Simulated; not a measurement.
# H-capped C nanocrystal (octahedron) (26 atoms) in motion

Aim: follow H-capped C nanocrystal (octahedron) (26 atoms) for a short time with forces from DFT, then look at structure and electrons in the last frame.

Calculated with an electronic-structure code; Kohn-Sham DFT, PBE+D3(BJ), PAW (set soft_2), plane waves.

**1. The structure**

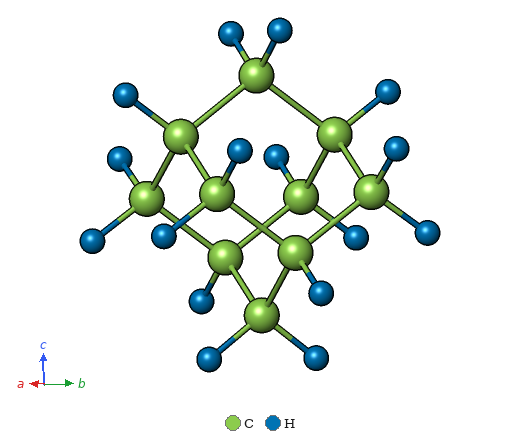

The starting structure, seen slightly off an axis (carbon green, hydrogen blue).

The cell holds 26 atoms: 10 C and 16 H. Cell: a = 13.826 Å, b = 13.826 Å, c = 13.826 Å, α = 90.0°, β = 90.0°, γ = 90.0°. It derives from C (diamond-structure). Octahedron of size parameter 4.7 Å cut from diamond-structure C (a = 3.567 Å), atoms with fewer than two neighbours dropped, broken bonds capped with H, 9 Å of vacuum; minimised with a classical potential. Regions: crystal, 10 atoms (10 C); hydrogen, 16 atoms (16 H). Vacuum lies along a, b and c.

**2. Dynamics started at 600 K**

A Nosé–Hoover thermostat steers the temperature while disturbing the dynamics little. The time step is 0.5 fs, short enough for the stretching of bonds to hydrogen.

Contents of input.yaml:

```yaml
crystal:
  lattice:
    - [13.82562, 0.0, 0.0]
    - [0.0, 13.82562, 0.0]
    - [0.0, 0.0, 13.82562]
  atoms:
    - { symbol: C, position: [0.43557, 0.43557, 0.43557] }
    - { symbol: C, position: [0.3708, 0.5, 0.5] }
    - { symbol: C, position: [0.43557, 0.56443, 0.56443] }
    - { symbol: C, position: [0.5, 0.3708, 0.5] }
    [... 16 atom lines left out ...]
    - { symbol: H, position: [0.45517, 0.45517, 0.67605] }
    - { symbol: H, position: [0.54483, 0.54483, 0.67605] }
    - { symbol: H, position: [0.45517, 0.67605, 0.45517] }
    - { symbol: H, position: [0.54483, 0.67605, 0.54483] }
    - { symbol: H, position: [0.67605, 0.54483, 0.54483] }
    - { symbol: H, position: [0.67605, 0.45517, 0.45517] }
kpoints:
  mp_grid: { grid: [1, 1, 1] }
hamiltonian:
  xc: pbe
  dispersion: d3bj
scf:
  occupations: { method: gaussian, width: 0.05 }
output:
  forces: true
md:
  timestep: 0.5
  n_steps: 200
  ensemble: nvt_nose_hoover
  temperature: 600
  initial_velocities: maxwell_boltzmann
  seed: 1055
```

Started as:

```
$ dft run input.yaml --threads 4 --pin off --max-ram 8192MiB --backend cpu --events-out ev --progress --plain --runs-dir out
```

The job ended after 6.7 min (4 threads of Arm Neoverse V1, shared host; peak memory 1.3 GiB).

The program notes that it switched symmetry off.

Rows from the run:

```tsv
time (fs)	T (K)	potential (meV/atom)	conserved (meV/atom)
0.0	600	0.0	0.00
6.5	200	50.1	0.27
13.5	344	32.5	0.33
20.0	192	51.8	0.38
26.5	337	34.1	0.22
33.5	310	38.1	0.16
40.0	367	32.1	0.21
46.5	315	39.7	0.24
53.5	369	34.6	0.30
60.0	314	43.0	0.31
66.5	347	40.3	0.28
73.5	338	43.0	0.24
80.0	438	32.2	0.16
86.5	311	49.7	0.29
93.5	308	51.8	0.38
100.0	400	41.8	0.37
```

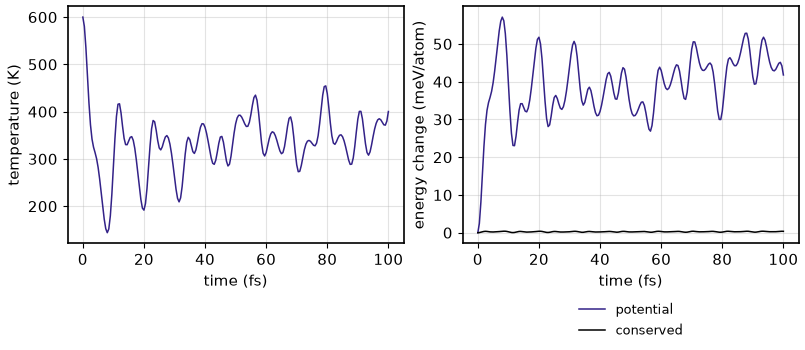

Temperature and energies against time.

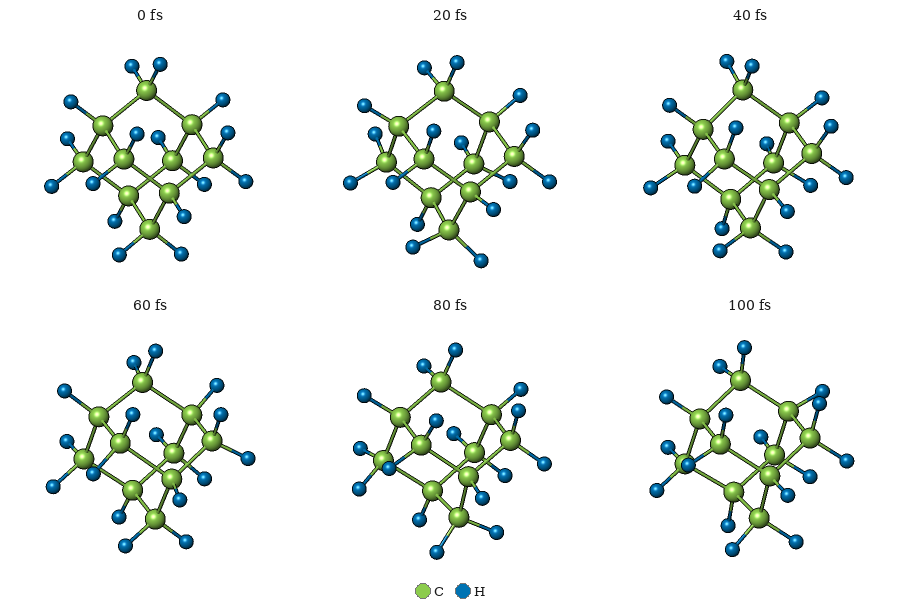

6 frames of the run.

Mean square displacement from the first frame to the last: C 0.060 Å², H 0.17 Å².

Positions (Å) and forces (eV/Å) at 100.0 fs:

```xyz
26
Lattice="13.826 0.000 0.000 0.000 13.826 0.000 0.000 0.000 13.826" Properties=species:S:1:pos:R:3:forces:R:3 pbc="T T T"
C     6.087    6.184    5.856   -2.395    0.897   -1.711
C     5.116    6.963    6.801    2.909    1.186    0.201
C     6.008    7.704    7.895   -0.166   -0.393   -2.389
C     6.873    5.157    6.604   -0.083   -0.051    0.970
C     7.682    5.893    7.731   -1.549    1.508   -1.067
C     6.994    7.203    5.150    0.419    0.414   -0.713
C     7.971    7.885    6.204   -2.107   -0.748    0.313
C     6.691    6.662    8.708    1.368   -1.148   -1.288
C     7.014    8.655    7.167   -0.416    0.140   -0.068
C     8.720    6.826    7.041   -1.515    0.462    1.058
H     5.404    5.753    5.014    1.022    0.130    1.190
H     4.423    6.339    7.291   -1.214   -0.880    0.496
H     4.680    7.762    6.224   -0.817    0.207   -0.379
H     5.433    8.435    8.390   -1.289    0.478    1.353
H     7.553    4.620    5.927    0.058   -0.120    0.083
H     6.156    4.430    7.058    0.481    0.153   -0.143
H     8.133    5.162    8.310    1.394   -1.549    1.192
H     6.401    7.982    4.522    0.645   -0.862    1.264
H     7.532    6.649    4.348    0.280    0.189    0.416
H     8.571    8.590    5.677    1.017    0.573   -0.382
H     6.061    5.871    9.100   -0.758   -0.067    0.244
H     7.279    7.010    9.536    0.441    0.625    0.673
H     6.362    9.408    6.562    1.193   -0.803    0.996
H     7.545    9.134    8.035   -0.026    0.204   -0.954
H     9.413    7.255    7.768   -0.119    0.483    0.336
H     9.325    6.162    6.514    1.226   -1.028   -1.690
```

Table of mean square displacement by time lag:

```tsv
time lag (fs)	C (Å²)	H (Å²)
0.5	2.3e-5	2.0e-4
2.5	5.4e-4	0.00473
6.5	0.00287	0.0221
8.5	0.00425	0.0301
12.5	0.00708	0.0452
14.5	0.00836	0.0521
17.0	0.00957	0.0565
21.0	0.0106	0.0526
23.0	0.0112	0.0512
27.0	0.0129	0.0572
29.0	0.0139	0.0619
33.5	0.0162	0.0741
35.5	0.0174	0.0827
37.5	0.0186	0.0920
41.5	0.0204	0.104
43.5	0.0211	0.107
47.5	0.0230	0.115
50.0	0.0247	0.123
```

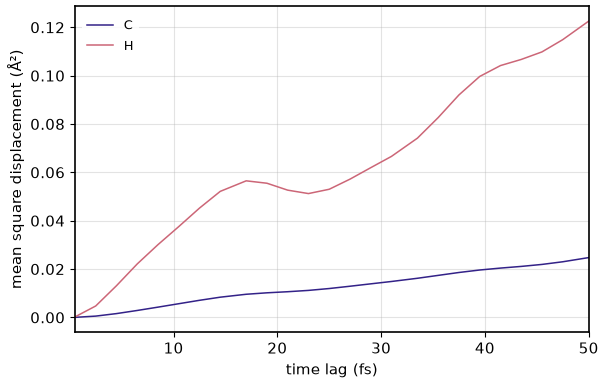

Mean square displacement, plotted against time lag.

The drift taken off is the plain mean over atoms, not the centre of mass, so with hydrogen in the cell the heavy atoms' values at short lags are too large.

Over the second half of 100 fs the temperature averages 355 K with swings of 40 K r.m.s. The conserved energy stays within 0.40 meV/atom. From first frame to last H has the largest mean square displacement, 0.17 Å² at the end; the farthest move is 0.61 Å. The mean temperature of 355 K lies well off the 600 K of the input, so the thermostat hasn't yet brought the run to equilibrium. The run spans 0.10 ps, too short for its means to be equilibrium values.

**3. Local order late in the run**

The g(r) is a mean over the second half; what follows it is taken at the last frame.

Mean of 14 frames; normalised to the volume that the atoms fill. Pair distribution functions g(r), in bins of 0.2 Å:

```tsv
r (Å)	total	H-H	H-C	C-C
1.00	2.35	0.00	4.95	0.00
1.20	2.91	0.00	6.15	0.00
1.40	0.16	0.00	0.00	1.07
1.60	1.92	0.16	0.00	12.59
1.80	0.66	1.75	0.00	0.00
2.00	0.35	0.10	0.66	0.00
2.20	2.82	0.45	5.61	0.00
2.40	1.41	2.35	0.23	2.76
2.60	2.11	2.71	0.75	4.96
2.80	1.01	0.48	1.54	0.67
3.00	0.64	0.03	0.38	3.05
3.20	0.14	0.00	0.28	0.02
3.40	0.98	0.06	2.04	0.00
3.60	0.80	0.54	1.06	0.64
3.80	0.51	0.98	0.28	0.00
4.00	0.67	0.51	1.01	0.00
4.20	0.40	0.72	0.27	0.00
4.40	0.41	0.72	0.29	0.00
4.60	0.01	0.03	0.00	0.00
4.80	0.06	0.17	0.00	0.00
5.00	0.25	0.65	0.00	0.00
5.20	0.07	0.19	0.00	0.00
5.40	0.00	0.00	0.00	0.00
5.60	0.00	0.00	0.00	0.00
5.80	0.00	0.00	0.00	0.00
6.00	0.00	0.00	0.00	0.00
6.20	0.00	0.00	0.00	0.00
6.40	0.00	0.00	0.00	0.00
```

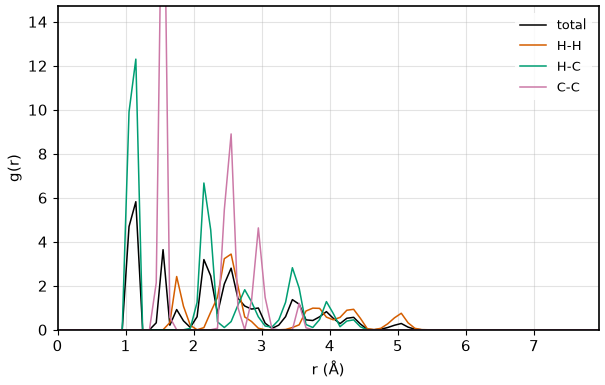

Pair distribution functions, with peaks cut at 14.

Bonds by pair of elements; cutoffs follow the first minimum of g(r), held within bounds set by covalent radii, and pairs that aren't listed don't count as bonded:

```tsv
pair A-B	cutoff (Å)	bonds	mean length (Å)	spread (Å)	shortest (Å)	B about A	A about B
H-C	1.34	16	1.09	0.042	1.04	1	1.6
C-C	1.85	12	1.55	0.033	1.49	2.4	2.4
```

How many atoms have how many bonded neighbours:

```tsv
element	mean	1	4
C	4	0	10
H	1	16	0
```

Bond angles, per cent of each kind in bins of 5°:

```tsv
angle (°)	C-C-H	C-C-C
95–100	2.8	0.0
100–105	13.9	5.6
105–110	36.1	50.0
110–115	33.3	44.4
115–120	13.9	0.0
```

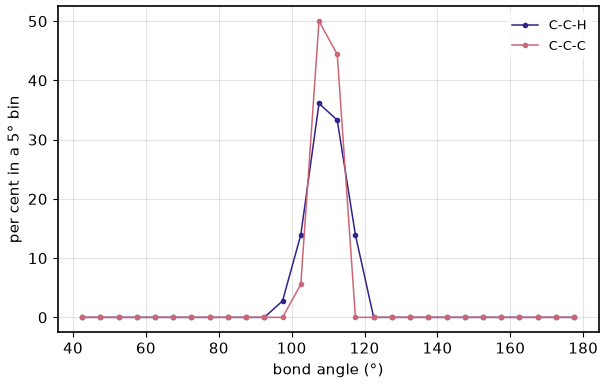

Distributions of the most common bond angles.

Bond angles (no mean is given where the spread exceeds 20°):

```tsv
angle	count	mean (°)	spread (°)
C-C-H	36	110	4.7
C-C-C	18	109	2.4
H-C-H	6	108	5.1
```

For some of the pairs, g(r) has its first main peak near 1.11 Å (H-C) and 1.54 Å (C-C). Counting bonds as in the table, all C atoms have 4 and all H atoms have 1 bonded neighbour. The C-C-H angle averages 110° with a spread of 5°.

**4. Single point at the last frame**

The last frame is solved again with fuller output, to read the electronic structure of a thermally displaced geometry.

Contents of input.yaml:

```yaml
crystal:
  lattice:
    - [13.82562, 0.0, 0.0]
    - [0.0, 13.82562, 0.0]
    - [0.0, 0.0, 13.82562]
  atoms:
    - { symbol: C, position: [0.44026, 0.44727, 0.42356] }
    - { symbol: C, position: [0.37004, 0.50364, 0.49192] }
    - { symbol: C, position: [0.43458, 0.55722, 0.57103] }
    - { symbol: C, position: [0.49714, 0.373, 0.47767] }
    [... 16 atom lines left out ...]
    - { symbol: H, position: [0.43842, 0.42464, 0.65817] }
    - { symbol: H, position: [0.5265, 0.50703, 0.6897] }
    - { symbol: H, position: [0.46019, 0.68045, 0.47462] }
    - { symbol: H, position: [0.54569, 0.66067, 0.58116] }
    - { symbol: H, position: [0.68082, 0.52474, 0.56186] }
    - { symbol: H, position: [0.67446, 0.44566, 0.47114] }
kpoints:
  mp_grid: { grid: [1, 1, 1] }
hamiltonian:
  xc: pbe
  dispersion: d3bj
scf:
  occupations: { method: gaussian, width: 0.05 }
output:
  forces: true
  populations: true
  dos:
    method: { smearing: { sigma: 0.1 } }
    de: 0.1
    projected:
      site_lists:
        C: [C]
        H: [H]
        crystal: [0, 1, 2, 3, 4, 5, 6, 7, 8, 9]
        hydrogen: [10, 11, 12, 13, 14, 15, 16, 17, 18, 19, 20, 21, 22, 23, 24, 25]
  eigenvalues: true
  write_density: true
  write_potential: true
  volumetric_format: npy
```

Run time: 5.5 s. Hardware: 4 threads; peak memory 1.3 GiB; 20 s of CPU time.

The program notes that the exchange-correlation potential is rough where the density is thin.

Read from the output:

- free energy: -2766.8495 eV
- free energy per atom: -106.4173 eV/atom
- SCF cycles: 8
- r.m.s. force component: 1.002 eV/Å
- longest force: 3.147 eV/Å
- Fermi energy: -3.057 eV
- gap (highest filled to lowest empty level): 5.362 eV
- spilling of the projection: 0.01223

Length of the force by element:

```tsv
element	coordination	atoms	mean length of the force (eV/Å)	spread	least	most
C	all	10	1.98	0.870	0.445	3.15
H	all	16	1.25	0.646	0.156	2.40
```

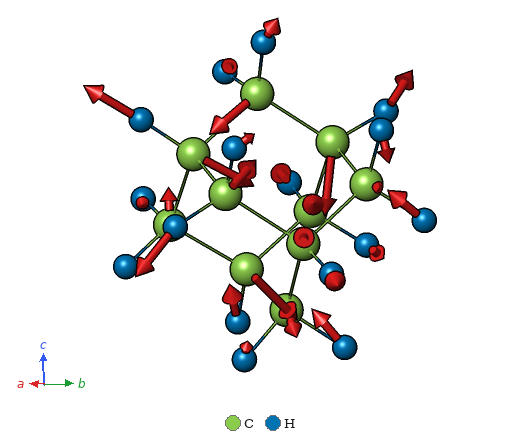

Forces as arrows; the longest in the cell is 3.15 eV/Å.

Löwdin charges by element (they lack the spilled electrons, 0.026 e an atom on average):

```tsv
element	coordination	atoms	mean charge (e)	spread	least	most
C	all	10	-0.219	0.0925	-0.319	-0.0796
H	all	16	0.180	0.0178	0.148	0.205
```

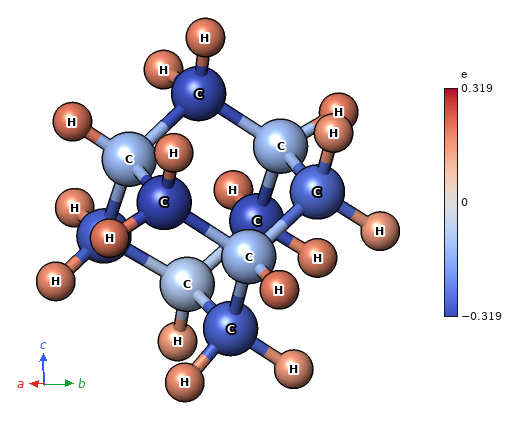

Atoms coloured by Löwdin charge.

By region:

```tsv
region	atoms	mean length of the force (eV/Å)
crystal	10	1.98
hydrogen	16	1.25
```

Density of states as counts of states in windows of 1 eV (from the Fermi level), total and the larger projections:

```tsv
from (eV)	to (eV)	total	crystal	C p	H s	hydrogen
-10	-9	2.0	1.4	1.3	0.5	0.5
-9	-8	0.0	0.0	0.0	0.0	0.0
-8	-7	8.0	5.4	4.7	2.4	2.4
-7	-6	6.4	5.1	5.0	1.2	1.2
-6	-5	5.7	4.1	4.0	1.5	1.5
-5	-4	7.6	5.9	5.9	1.7	1.7
-4	-3	4.4	3.3	3.2	1.1	1.1
-3	-2	4.0	2.8	2.8	1.2	1.2
-2	2	0.0	0.0	0.0	0.0	0.0
2	3	2.0	0.3	0.0	0.5	0.5
3	4	15.2	1.3	0.7	1.9	1.9
4	5	22.5	1.1	0.6	1.4	1.4
```

Between -18 and -10 eV lie 18 more states.

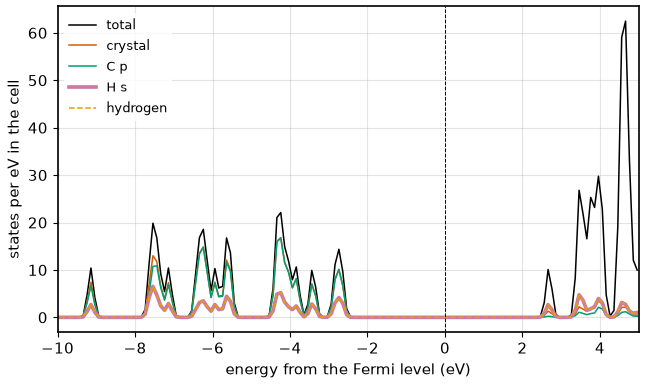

Total and projected density of states, with the broadening of the input.

The levels nearest the highest filled one (over half full), pooled over k-points and spins:

```tsv
level less the highest filled one (eV)	occupation
-1.52	2
-1.37	2
-1.16	2
-0.733	2
-0.132	2
0	2
5.36	0
6.14	0
6.16	0
6.22	0
6.41	0
6.44	0
```

Mean Löwdin charges: C -0.22, H +0.18 e (they miss 1.2 % of the electrons, so they add up to more than the cell's charge). Charges this small depend on the projection, at times even in sign.

1 further run on a deliberately doubtful input is not shown.

**5. Outcome**

```yaml
mean_temperature_second_half: 354.8 K
temperature_swing_second_half: 39.66 K
slope_of_the_conserved_energy_against_time_by_least_squares: 0.7135 meV/atom/ps
free_energy_per_atom: -106.4173 eV/atom
r_m_s_force_component: 1.002 eV/Å
spacing_of_highest_filled_and_lowest_empty_level: 5.362 eV
wall_time_of_the_3_dft_runs_those_left_out_included: 8.4 min
```

What this shows: Over the second half of 100 fs the temperature averages 355 K with swings of 40 K r.m.s. The conserved energy stays within 0.40 meV/atom. The mean temperature of 355 K lies well off the 600 K of the input, so the thermostat hasn't yet brought the run to equilibrium. The run spans 0.10 ps, too short for its means to be equilibrium values. Counting bonds as in the table, all C atoms have 4 and all H atoms have 1 bonded neighbour. Between filled and empty levels lie 5.36 eV (at Γ alone); a semilocal functional tends to put such gaps too low.

Caveats: The name gives the shape as built, which the classical minimisation can have changed.

[Logs are printed without paths, hosts, clocks, repeated set-up lines and the standing remarks that a program may print on its own settings, such as how far it seeks lower states.]

[Hosts, paths, dates, database ids (printed as entryN), source tags and the programs' standing remarks are cut or masked in the printed files.]
